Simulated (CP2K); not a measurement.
**B3LYP/6-31G(d) (spherical functions) run of C2H8BN (SMILES BN(C)C)**

Aim: the energy change on altering one bond length of C2H8BN at B3LYP/6-31G* (spherical functions), from 2 runs. 

Program for the calculation: CP2K 2026.2.

2 further runs of the same task are left out: 1 that didn't finish, 1 set aside as unsound or not needed.

## Step 1: The molecule

C2H8BN has 12 atoms, charge 0, and is taken as a singlet. SMILES: `BN(C)C`. The coordinates come from a PBE0-D4/def2-TZVP relaxation.

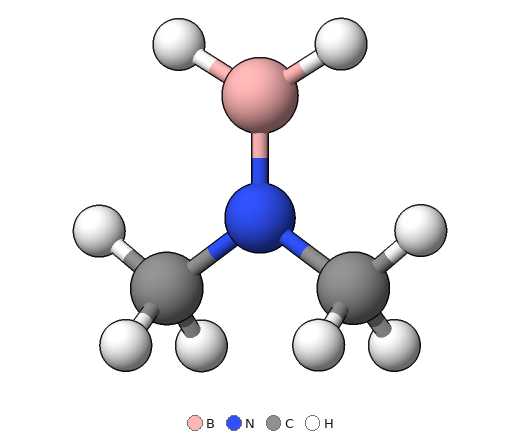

The structure, seen from a chosen angle (boron pink, nitrogen blue, carbon grey, hydrogen white).

## Step 2: The energy at B3LYP/6-31G(d) (spherical functions)

Contents of molecule.xyz:

```xyz
12

B     -0.114400     1.570600     0.019700
N     -0.008500     0.190000     0.004900
C     -0.578000    -0.663300     1.022900
C      0.682700    -0.544600    -1.030100
H      0.389000     2.200100    -0.866100
H     -0.706400     2.097000     0.918000
H     -1.301000    -1.362400     0.586800
H     -1.083500    -0.057600     1.772800
H      0.201000    -1.257500     1.514800
H      0.002400    -1.239300    -1.536500
H      1.089600     0.147000    -1.765500
H      1.504000    -1.135200    -0.607700
```

Contents of job.inp:

```
&GLOBAL
  PROJECT job
  RUN_TYPE ENERGY
  PRINT_LEVEL MEDIUM
&END GLOBAL
&FORCE_EVAL
  METHOD QS
  &DFT
    BASIS_SET_FILE_NAME ./6_31gs.basis
    POTENTIAL_FILE_NAME POTENTIAL
    CHARGE 0
    MULTIPLICITY 1
    &QS
      METHOD GAPW
      EPS_DEFAULT 1.0E-10
    &END QS
    &MGRID
      CUTOFF 280
      REL_CUTOFF 50
      NGRIDS 4
    &END MGRID
    &POISSON
      PERIODIC NONE
      POISSON_SOLVER MULTIPOLE
    &END POISSON
    &SCF
      SCF_GUESS ATOMIC
      EPS_SCF 1.0E-07
      MAX_SCF 80
      ADDED_MOS 5
      &DIAGONALIZATION
        ALGORITHM STANDARD
      &END DIAGONALIZATION
      &MIXING
        METHOD DIRECT_P_MIXING
        ALPHA 0.4
      &END MIXING
    &END SCF
    &XC
      &XC_FUNCTIONAL
        &HYB_GGA_XC_B3LYP
        &END HYB_GGA_XC_B3LYP
      &END XC_FUNCTIONAL
      &HF
        FRACTION 0.2
        &SCREENING
          EPS_SCHWARZ 1.0E-10
          SCREEN_ON_INITIAL_P F
        &END SCREENING
        &INTERACTION_POTENTIAL
          POTENTIAL_TYPE COULOMB
        &END INTERACTION_POTENTIAL
        &MEMORY
          MAX_MEMORY 1050
        &END MEMORY
      &END HF
    &END XC
    &PRINT
      &MOMENTS
        PERIODIC F
        REFERENCE COM
        MAX_MOMENT 1
      &END MOMENTS
      &MO ON
        ENERGIES T
        OCCUPATION_NUMBERS T
        NDIGITS 6
        &EACH
          QS_SCF 0
        &END EACH
        ADD_LAST NUMERIC
      &END MO
      &LOWDIN ON
      &END LOWDIN
      &HIRSHFELD OFF
      &END HIRSHFELD
    &END PRINT
  &END DFT
  &SUBSYS
    &CELL
      ABC [angstrom] 9.8 10.6 10.5
      PERIODIC NONE
    &END CELL
    &TOPOLOGY
      COORD_FILE_NAME molecule.xyz
      COORD_FILE_FORMAT XYZ
      &CENTER_COORDINATES
      &END CENTER_COORDINATES
    &END TOPOLOGY
    &KIND B
      BASIS_SET 6-31Gs
      POTENTIAL ALL
      LEBEDEV_GRID 194
      RADIAL_GRID 100
    &END KIND
    &KIND N
      BASIS_SET 6-31Gs
      POTENTIAL ALL
      LEBEDEV_GRID 194
      RADIAL_GRID 100
    &END KIND
    &KIND C
      BASIS_SET 6-31Gs
      POTENTIAL ALL
      LEBEDEV_GRID 194
      RADIAL_GRID 100
    &END KIND
    &KIND H
      BASIS_SET 6-31Gs
      POTENTIAL ALL
      LEBEDEV_GRID 194
      RADIAL_GRID 100
    &END KIND
  &END SUBSYS
&END FORCE_EVAL
```

Started as:

```
$ OMP_NUM_THREADS=1 cp2k.psmp job.inp > job.out
```

Output:

```text
CP2K| version string:                                       CP2K version 2026.2
[...]
 GLOBAL| Method name                                                        CP2K
[...]
 GLOBAL| Run type                                                         ENERGY
[...]
 DFT| Spin restricted Kohn-Sham (RKS) calculation                            RKS
 DFT| Multiplicity                                                             1
[...]
 DFT| Charge                                                                   0
[...]
 FUNCTIONAL| HYB_GGA_XC_B3LYP:
[...]
 QS| Method:                                                                GAPW
[...]
 QS| Density cutoff [a.u.]:                                                140.0
[...]
 QS| Relative density cutoff [a.u.]:                                        25.0
[...]
                             - Atoms:                                         12
[...]
                             - Spherical basis functions:                     72
[...]
 Number of electrons:                                                         32
[...]
     1 P_Mix/Diag. 0.40E+00    5.8     0.77973651      -161.2887488868 -1.61E+02
[...]
    15 DIIS/Diag.  0.36E-07    2.5     0.00000002      -160.6545375113 -9.38E-13
  *** SCF run converged in    15 steps ***
[...]
  Overlap energy of the core charge distribution:               0.00002143200649
  Self energy of the core charge distribution:               -133.56119946104909
  Core Hamiltonian energy:                                    -24.12337504837210
  Hartree energy:                                              52.01144114562042
  Exchange-correlation energy:                                 -8.57825933480401
  Hartree-Fock Exchange energy:                                -4.75121156194572
[...]
                     Mulliken Population Analysis
 #  Atom  Element  Kind  Atomic population                           Net charge
       1     B        1          4.941252                              0.058748
       2     N        2          7.243614                             -0.243614
       3     C        3          6.312445                             -0.312445
       4     C        3          6.312422                             -0.312422
       5     H        4          1.056289                             -0.056289
       6     H        4          1.056271                             -0.056271
       7     H        4          0.853552                              0.146448
       8     H        4          0.831468                              0.168532
       9     H        4          0.853819                              0.146181
      10     H        4          0.853739                              0.146261
      11     H        4          0.831469                              0.168531
      12     H        4          0.853661                              0.146339
[...]
  Dipole moment [Debye]
    X=  0.1577341E+00 Y= -0.2052533E+01 Z= -0.2177837E-01  Total=      2.0586997
 ENERGY| Total FORCE_EVAL ( QS ) energy [hartree]           -160.654537511256621
[...]
```

Wall time 55 s (1 thread of Intel Xeon at 2.70GHz, shared host); peak memory 0.64 GiB.

## Step 3: The distorted shape at the same level

Contents of gas.inp:

```
&GLOBAL
  PROJECT gas
  RUN_TYPE ENERGY
  PRINT_LEVEL MEDIUM
&END GLOBAL

&FORCE_EVAL
  METHOD Quickstep
  &DFT
    BASIS_SET_FILE_NAME ./6_31gs.basis
    POTENTIAL_FILE_NAME POTENTIAL
    &QS
      METHOD GAPW
      EPS_DEFAULT 1.0E-10
    &END QS
    &MGRID
      CUTOFF 280
      REL_CUTOFF 50
      NGRIDS 4
    &END MGRID
    &POISSON
      PERIODIC NONE
      POISSON_SOLVER MULTIPOLE
    &END POISSON
    &SCF
      SCF_GUESS ATOMIC
      EPS_SCF 1.0E-07
      MAX_SCF 150
      ADDED_MOS 5
      &DIAGONALIZATION
        ALGORITHM STANDARD
      &END DIAGONALIZATION
      &MIXING
        METHOD DIRECT_P_MIXING
        ALPHA 0.4
      &END MIXING
    &END SCF
    &XC
      &XC_FUNCTIONAL
        &HYB_GGA_XC_B3LYP
        &END HYB_GGA_XC_B3LYP
      &END XC_FUNCTIONAL
      &HF
        FRACTION 0.2
        &SCREENING
          EPS_SCHWARZ 1.0E-10
        &END SCREENING
        &MEMORY
          MAX_MEMORY 1050
        &END MEMORY
      &END HF
    &END XC
    &PRINT
      &MOMENTS
        PERIODIC F
        REFERENCE COM
        MAX_MOMENT 1
      &END MOMENTS
      &MO ON
        ENERGIES T
        OCCUPATION_NUMBERS T
        NDIGITS 6
        &EACH
          QS_SCF 0
        &END EACH
        ADD_LAST NUMERIC
      &END MO
      &LOWDIN ON
      &END LOWDIN
      &HIRSHFELD OFF
      &END HIRSHFELD
    &END PRINT
  &END DFT
  &SUBSYS
    &CELL
      ABC 9.8 10.6 10.8
      PERIODIC NONE
    &END CELL
    &COORD
      UNIT bohr
      B      0.0703904     2.6246236    -0.3879003
      N      0.2705124     0.0156677    -0.4158682
      C     -0.8056866    -1.5968356     1.5078729
      C      1.5766911    -1.3725251    -2.3717348
      H      1.0216785     3.8142062    -2.0618197
      H     -1.0483275     3.6193754     1.3096407
      H     -2.1719586    -2.9179431     0.6837634
      H     -2.0475183    -0.1088482     3.3501065
      H      0.6664100    -2.7197108     2.4374292
      H      0.2911104    -2.6853178    -3.3286921
      H      2.3456207    -0.0655905    -3.7614394
      H      3.1287232    -2.4885973    -1.5735145
    &END COORD
    &TOPOLOGY
      &CENTER_COORDINATES
      &END CENTER_COORDINATES
    &END TOPOLOGY
    &KIND B
      BASIS_SET 6-31Gs
      POTENTIAL ALL
      LEBEDEV_GRID 194
      RADIAL_GRID 100
    &END KIND
    &KIND N
      BASIS_SET 6-31Gs
      POTENTIAL ALL
      LEBEDEV_GRID 194
      RADIAL_GRID 100
    &END KIND
    &KIND C
      BASIS_SET 6-31Gs
      POTENTIAL ALL
      LEBEDEV_GRID 194
      RADIAL_GRID 100
    &END KIND
    &KIND H
      BASIS_SET 6-31Gs
      POTENTIAL ALL
      LEBEDEV_GRID 194
      RADIAL_GRID 100
    &END KIND
  &END SUBSYS
&END FORCE_EVAL
```

Started as:

```
$ OMP_NUM_THREADS=1 cp2k.psmp gas.inp > gas.out
```

Output (excerpt; [...] marks lines left out):

```text
CP2K| version string:                                       CP2K version 2026.2
[...]
 GLOBAL| Method name                                                        CP2K
[...]
 GLOBAL| Run type                                                         ENERGY
[...]
 DFT| Spin restricted Kohn-Sham (RKS) calculation                            RKS
 DFT| Multiplicity                                                             1
[...]
 DFT| Charge                                                                   0
[...]
 FUNCTIONAL| HYB_GGA_XC_B3LYP:
[...]
 QS| Method:                                                                GAPW
[...]
 QS| Density cutoff [a.u.]:                                                140.0
[...]
 QS| Relative density cutoff [a.u.]:                                        25.0
[...]
                             - Atoms:                                         12
[...]
                             - Spherical basis functions:                     72
[...]
 Number of electrons:                                                         32
[...]
     1 P_Mix/Diag. 0.40E+00    6.1     0.77932106      -161.1660501884 -1.61E+02
[...]
    15 DIIS/Diag.  0.29E-07    5.0     0.00000002      -160.6172453561 -3.41E-13
  *** SCF run converged in    15 steps ***
[...]
  Overlap energy of the core charge distribution:               0.00002051890349
  Self energy of the core charge distribution:               -133.56119946104909
  Core Hamiltonian energy:                                    -24.35363980775255
  Hartree energy:                                              52.21317953000496
  Exchange-correlation energy:                                 -8.50932045076946
  Hartree-Fock Exchange energy:                                -4.73077616932803
[...]
                     Mulliken Population Analysis
 #  Atom  Element  Kind  Atomic population                           Net charge
       1     B        1          4.934233                              0.065767
       2     N        2          7.236010                             -0.236010
       3     C        3          6.277628                             -0.277628
       4     C        3          6.315639                             -0.315639
[...]
  Dipole moment [Debye]
    X=  0.3016504E+00 Y= -0.2116721E+01 Z= -0.2469131E+00  Total=      2.1523163
 ENERGY| Total FORCE_EVAL ( QS ) energy [hartree]           -160.617245356080957
[...]
```

Wall time 69 s (1 thread of Intel Xeon at 2.70GHz, shared host); peak memory 0.69 GiB.

## Step 4: What came out

Level: B3LYP/6-31G* (spherical functions).

```
                                                         quantity          value
                                        first shape: total energy  -160.65454 Eh
                                       first shape: dipole moment         2.06 D
                                         first shape: HOMO energy       -6.98 eV
                                         first shape: LUMO energy        0.68 eV
                                       first shape: HOMO–LUMO gap        7.66 eV
                                    distorted shape: total energy  -160.61725 Eh
                                   distorted shape: dipole moment         2.15 D
                                     distorted shape: HOMO energy       -7.04 eV
                                     distorted shape: LUMO energy        0.65 eV
                                   distorted shape: HOMO–LUMO gap        7.69 eV
energy change with the C3–H8 bond stretched from 1.088 to 1.415 Å       1.015 eV
```

**Reading.** With the C3–H8 bond stretched from 1.088 to 1.415 Å the energy rises by 1.01 eV (23 kcal/mol). The first shape isn't relaxed at this level, so the change isn't measured from a minimum.
